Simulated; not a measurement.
# Br on Co(0001): the work function

The potential energy of an electron, averaged over planes parallel to the surface, for a clean slab of Co(0001) and one with Br on its upper face (PBE). Zero is each slab's Fermi level.

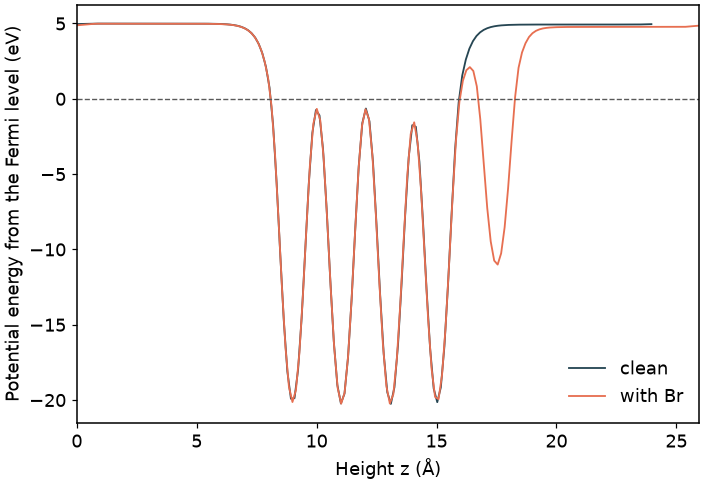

There is one Br atom to 10.9 Å² of surface. Br lowers the work function of the covered face from 4.93 to 4.77 eV; the bare lower face of the same slab stays at 4.98 eV. A drop means that the layer carries a dipole with its positive end outwards, of 0.01 e Å for each adsorbate. The slopes at the cell's edges are the counter-step of the dipole correction.

Unless a measurement is named, the values are calculated.

Run times and hardware (PBE, spin-polarised, cutoff 420 eV), all on 4 threads of Intel Xeon Platinum 8375C at 2.90GHz (Ice Lake), shared host:

| run | formula | atoms | k-mesh | wall time |
| --- | --- | --- | --- | --- |
| relaxation of atoms | Co | 4 | 12×12×1 | 37 s |
| relaxation of atoms and DOS | Co8Br | 18 | 6×6×1 | 26 min |
